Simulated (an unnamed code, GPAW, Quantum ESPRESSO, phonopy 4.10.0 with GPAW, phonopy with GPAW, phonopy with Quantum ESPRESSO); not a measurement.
# BeAgBr3 (Pm-3m): frozen phonons in the unit cell, part 2 of 2

Wanted: relaxed cell and Γ modes of BeAgBr3 (Pm-3m), from more than one program.

Quantum ESPRESSO 7.5; DFT LDA, scalar-relativistic, plane waves, JTH PAW pseudopotentials (first level; the others are named where they enter).

So far. Step 5 (From forces to phonons, Quantum ESPRESSO LDA (own cell)): The lowest optical mode at Γ is imaginary, 228i cm⁻¹. Step 6 (Displaced cells, GPAW LDA szp(dzp)): The largest force components lie between 0.019 and 0.091 eV/Å. The forces don't sum to zero: up to 0.0043 eV/Å is left over, a ripple of the grid that the frequencies inherit.

The structure was built from a prototype and need not be the compound's stable phase.

**7. Force constants by phonopy, GPAW LDA szp(dzp)**

Level of this step: DFT LDA, scalar-relativistic, numerical atomic orbitals (szp(dzp)), GPAW PAW setups (phonopy 4.10.0 with GPAW).

File phonons.py:

```python
import numpy as np
import phonopy

ph = phonopy.load('phonopy_disp.yaml', produce_fc=False, is_nac=False)
f = np.load('forces.npy')
ph.forces = f - f.mean(axis=1, keepdims=True)
ph.produce_force_constants()
ph.symmetrize_force_constants()
ph.run_qpoints([[0, 0, 0]])
print('THz', np.round(ph.qpoints.frequencies[0], 3))
ph.set_irreps([0, 0, 0], degeneracy_tolerance=0.05)
ph.show_irreps()
```

Run with:

```
python phonons.py
```

The log of the run:

```text
THz [-5.273 -5.273 -5.273 -2.49  -2.49  -2.49  -1.699 -1.699 -1.699 -0.
  0.     0.     5.361  5.361  5.361]

-------------------------------
  Irreducible representations
-------------------------------
q-point: [0. 0. 0.]
Point group: m-3m
Point group at q-point: m-3m

Original rotation matrices:

     1         2         3         4         5         6
 --------  --------  --------  --------  --------  --------
  1  0  0  -1  0  0   0 -1  0   0  1  0  -1  0  0   1  0  0
  0  1  0   0 -1  0   1  0  0  -1  0  0   0 -1  0   0  1  0
  0  0  1   0  0 -1   0  0  1   0  0 -1   0  0  1   0  0 -1

     7         8         9        10        11        12
 --------  --------  --------  --------  --------  --------
  0  1  0   0 -1  0   1  0  0  -1  0  0   0 -1  0   0  1  0
 -1  0  0   1  0  0   0 -1  0   0  1  0  -1  0  0   1  0  0
  0  0  1   0  0 -1   0  0 -1   0  0  1   0  0 -1   0  0  1

    13        14        15        16        17        18
 --------  --------  --------  --------  --------  --------
 -1  0  0   1  0  0   0  1  0   0 -1  0   0  0  1   0  0 -1
  0  1  0   0 -1  0   1  0  0  -1  0  0   1  0  0  -1  0  0
  0  0 -1   0  0  1   0  0 -1   0  0  1   0  1  0   0 -1  0

    19        20        21        22        23        24
 --------  --------  --------  --------  --------  --------
  0  0  1   0  0 -1   0  0  1   0  0 -1   0  0  1   0  0 -1
  0 -1  0   0  1  0  -1  0  0   1  0  0   0  1  0   0 -1  0
  1  0  0  -1  0  0   0 -1  0   0  1  0  -1  0  0   1  0  0

    25        26        27        28        29        30
 --------  --------  --------  --------  --------  --------
  0  0 -1   0  0  1   0  0 -1   0  0  1   0  0 -1   0  0  1
  1  0  0  -1  0  0   0 -1  0   0  1  0  -1  0  0   1  0  0
  0 -1  0   0  1  0  -1  0  0   1  0  0   0  1  0   0 -1  0

    31        32        33        34        35        36
 --------  --------  --------  --------  --------  --------
  0  0 -1   0  0  1   0  1  0   0 -1  0   1  0  0  -1  0  0
[...]
37        38        39        40        41        42
 --------  --------  --------  --------  --------  --------
[...]
43        44        45        46        47        48
 --------  --------  --------  --------  --------  --------
[...]
Transformation matrix:

 1.000  0.000  0.000
 0.000  1.000  0.000
 0.000  0.000  1.000

Rotation matrices after transformation matrix:

     E         i        C4        S4       C4^2       sgh
 --------  --------  --------  --------  --------  --------
[...]
C4        S4       C4^2       sgh       C2        sgd
 --------  --------  --------  --------  --------  --------
[...]
C4^2       sgh       C2        sgd       C3        S6
 --------  --------  --------  --------  --------  --------
[...]
C2        sgd       C3        S6        C4        S4
 --------  --------  --------  --------  --------  --------
[...]
C3        S6        C2        sgd       C3        S6
 --------  --------  --------  --------  --------  --------
[...]
C4        S4        C3        S6        C4        S4
 --------  --------  --------  --------  --------  --------
[...]
0  1  0   0 -1  0   0  0  1   0  0 -1   0  0  1   0  0 -1
  1  0  0  -1  0  0   1  0  0  -1  0  0   0 -1  0   0  1  0

    C3        S6        C2        sgd       C3        S6
 --------  --------  --------  --------  --------  --------
  0 -1  0   0  1  0  -1  0  0   1  0  0   0 -1  0   0  1  0
  0  0  1   0  0 -1   0  0  1   0  0 -1   0  0 -1   0  0  1
 -1  0  0   1  0  0   0  1  0   0 -1  0   1  0  0  -1  0  0

    C2        sgd       C3        S6        C4        S4
 --------  --------  --------  --------  --------  --------
 -1  0  0   1  0  0   0  1  0   0 -1  0   1  0  0  -1  0  0
  0  0 -1   0  0  1   0  0 -1   0  0  1   0  0 -1   0  0  1
  0 -1  0   0  1  0  -1  0  0   1  0  0   0  1  0   0 -1  0

Character table:

  1 (  -5.273): T1u
    ( 3,   0.0) ( 3, 180.0) ( 1,   0.0) ( 1, 180.0) ( 1, 180.0) ( 1,   0.0)
    ( 1,   0.0) ( 1, 180.0) ( 1, 180.0) ( 1,   0.0) ( 1, 180.0) ( 1,   0.0)
    ( 1, 180.0) ( 1,   0.0) ( 1, 180.0) ( 1,   0.0) ( 0,   0.0) ( 0,   0.0)
    ( 1, 180.0) ( 1,   0.0) ( 0,   0.0) ( 0,   0.0) ( 1,   0.0) ( 1, 180.0)
    ( 0,   0.0) ( 0,   0.0) ( 1, 180.0) ( 1,   0.0) ( 0,   0.0) ( 0,   0.0)
    ( 1,   0.0) ( 1, 180.0) ( 0,   0.0) ( 0,   0.0) ( 1,   0.0) ( 1, 180.0)
    ( 0,   0.0) ( 0,   0.0) ( 1, 180.0) ( 1,   0.0) ( 0,   0.0) ( 0,   0.0)
    ( 1, 180.0) ( 1,   0.0) ( 0,   0.0) ( 0,   0.0) ( 1,   0.0) ( 1, 180.0)

  4 (  -2.490): T2u
    ( 3,   0.0) ( 3, 180.0) ( 1, 180.0) ( 1,   0.0) ( 1, 180.0) ( 1,   0.0)
    ( 1, 180.0) ( 1,   0.0) ( 1, 180.0) ( 1,   0.0) ( 1,   0.0) ( 1, 180.0)
    ( 1, 180.0) ( 1,   0.0) ( 1,   0.0) ( 1, 180.0) ( 0,   0.0) ( 0,   0.0)
    ( 1,   0.0) ( 1, 180.0) ( 0,   0.0) ( 0,   0.0) ( 1, 180.0) ( 1,   0.0)
    ( 0,   0.0) ( 0,   0.0) ( 1,   0.0) ( 1, 180.0) ( 0,   0.0) ( 0,   0.0)
    ( 1, 180.0) ( 1,   0.0) ( 0,   0.0) ( 0,   0.0) ( 1, 180.0) ( 1,   0.0)
    ( 0,   0.0) ( 0,   0.0) ( 1,   0.0) ( 1, 180.0) ( 0,   0.0) ( 0,   0.0)
    ( 1,   0.0) ( 1, 180.0) ( 0,   0.0) ( 0,   0.0) ( 1, 180.0) ( 1,   0.0)

  7 (  -1.699): T1u
[...]
10 (  -0.000): T1u
[...]
13 (   5.361): T1u
    ( 3,   0.0) ( 3, 180.0) ( 1,   0.0) ( 1, 180.0) ( 1, 180.0) ( 1,   0.0)
    ( 1,   0.0) ( 1, 180.0) ( 1, 180.0) ( 1,   0.0) ( 1, 180.0) ( 1,   0.0)
    ( 1, 180.0) ( 1,   0.0) ( 1, 180.0) ( 1,   0.0) ( 0,   0.0) ( 0,   0.0)
    ( 1, 180.0) ( 1,   0.0) ( 0,   0.0) ( 0,   0.0) ( 1,   0.0) ( 1, 180.0)
    ( 0,   0.0) ( 0,   0.0) ( 1, 180.0) ( 1,   0.0) ( 0,   0.0) ( 0,   0.0)
    ( 1,   0.0) ( 1, 180.0) ( 0,   0.0) ( 0,   0.0) ( 1,   0.0) ( 1, 180.0)
    ( 0,   0.0) ( 0,   0.0) ( 1, 180.0) ( 1,   0.0) ( 0,   0.0) ( 0,   0.0)
    ( 1, 180.0) ( 1,   0.0) ( 0,   0.0) ( 0,   0.0) ( 1,   0.0) ( 1, 180.0)
```

Numbers from this step:

* highest optical zone-centre mode (no LO-TO term): 178.8 cm⁻¹
* lowest optical zone-centre mode: -175.9 cm⁻¹

No LO-TO term; unit eigenvectors of the mass-weighted matrix. The modes at Γ (shares of kinetic energy by element, %) (negative means imaginary):

```csv
mode,frequency (cm⁻¹),symmetry,Ag %,Be %,Br %
1,-175.9,T1u,1,86,13
2,-175.9,T1u,1,86,13
3,-175.9,T1u,1,86,13
4,-83.0,T2u,0,0,100
5,-83.0,T2u,0,0,100
6,-83.0,T2u,0,0,100
7,-56.7,T1u,68,6,26
8,-56.7,T1u,68,6,26
9,-56.7,T1u,68,6,26
10,0.0,T1u,30,3,67
11,0.0,T1u,30,3,67
12,0.0,T1u,30,3,67
13,178.8,T1u,0,6,94
14,178.8,T1u,0,6,94
15,178.8,T1u,0,6,94
```

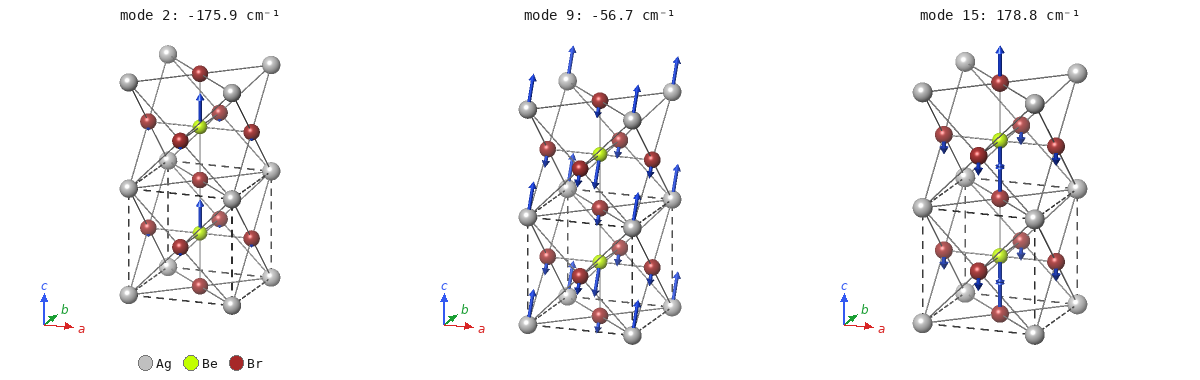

Displacement patterns of modes 2, 9 and 15 at Γ; arrows are exaggerated. 1×1×2 cells are drawn. Some periodic images of atoms are drawn too.

The highest optical mode goes from 149 cm⁻¹ in the first level to 179 cm⁻¹ in the same cell.

**8. The two compared: Quantum ESPRESSO LDA JTH PAW 50 (own cell) and GPAW LDA szp(dzp)**

Both runs label their modes, so like is set beside like.

Worked out from the results:

| Quantity | Value |
| --- | --- |
| root-mean-square difference | 30.31 cm⁻¹ |
| largest difference | 51.78 cm⁻¹ |

Optical modes, paired by symmetry label. Frequencies side by side, by row:

```csv
q (reciprocal lattice),mode,Quantum ESPRESSO LDA JTH PAW 50 (own cell) (cm⁻¹),GPAW LDA szp(dzp) (cm⁻¹)
0 0 0,1,-227.7,-175.9
0 0 0,2,-227.7,-175.9
0 0 0,3,-227.7,-175.9
0 0 0,4,-86.62,-83.05
0 0 0,5,-86.62,-83.05
0 0 0,6,-86.62,-83.05
0 0 0,7,-66.69,-56.69
0 0 0,8,-66.69,-56.69
0 0 0,9,-66.69,-56.69
0 0 0,13,149.1,178.8
0 0 0,14,149.1,178.8
0 0 0,15,149.1,178.8
```

The largest difference on the solved modes is 51.8 cm⁻¹, 23 % of the first level's largest frequency in size, on a mode that goes from 228i to 176i cm⁻¹.

**9. The ladder**

Results are set side by side.

Optical modes at the zone centre, no LO-TO term. Levels:

```csv
level,volume (Å³/atom),highest (cm⁻¹),median (cm⁻¹),lowest optical (cm⁻¹),imaginary modes
Quantum ESPRESSO LDA JTH PAW 50 (own cell),21.11,149.1,-76.7,-227.7,9
GPAW LDA szp(dzp),21.11,178.8,-69.9,-175.9,9
```

The highest mode spans 149.1 to 178.8 cm⁻¹ over the rows.

**10. Results**

| Quantity | Value |
| --- | --- |
| space group after relaxation | Pm-3m |
| highest and lowest optical mode, Quantum ESPRESSO LDA JTH PAW 50 (own cell) | 149 and -228 cm⁻¹ |
| highest and lowest optical mode, GPAW LDA szp(dzp) | 179 and -176 cm⁻¹ |
| highest optical zone-centre mode (no LO-TO term) (first level) | 149.1 cm⁻¹ |

**Reading.** With Quantum ESPRESSO LDA the optical modes of BeAgBr3 at the zone centre run from 228i to 149 cm⁻¹, so the structure is a saddle point at this level. In the first level's cell, GPAW LDA szp(dzp) misses Quantum ESPRESSO LDA JTH PAW 50 by 13 % of its largest frequency in size (root mean square). Imaginary modes count as negative numbers here; near zero a small change of the force constants moves a frequency far, so these shares overstate differences in soft modes and another measure could rank the levels otherwise. The forces of GPAW LDA szp(dzp) don't sum to zero, a ripple of the grid, which takes part in the differences above. Every level has imaginary modes at the zone centre, so this structure is a saddle point. These are harmonic frequencies at zero temperature: anharmonic shifts and linewidths and thermal expansion are left out. In a metal the frequencies hang on the k mesh and the smearing, most of all near Kohn anomalies. The unnamed code's run uses PAW files made for PBE under another functional. The structure is a hypothetical one, built on a prototype. The electrons are smeared by 0.1 eV in the forces, which acts like an electron temperature; in a metal or semimetal, modes can move by several per cent with it and with the k mesh.

Measured cost of this study's runs, whether or not they are used above (LDA, BeAgBr3, 5 atoms), on shared hosts:

| program | run | k-mesh | cutoff | basis | supercell | hardware | wall time |
| --- | --- | --- | --- | --- | --- | --- | --- |
| unnamed code | SCF | 4×4×4 | 420 eV | – | – | 4 threads of Arm Neoverse V2 | 0.66 s |

[Host names and launcher messages were left out of these logs when they were recorded.]

[Logs are printed without paths, hosts, clocks, repeated set-up lines and the standing remarks that a program may print on its own settings, such as how far it seeks lower states.]

[Hosts, paths, dates, database ids (printed as entryN), source tags and the programs' standing remarks are cut or masked in the printed files.]
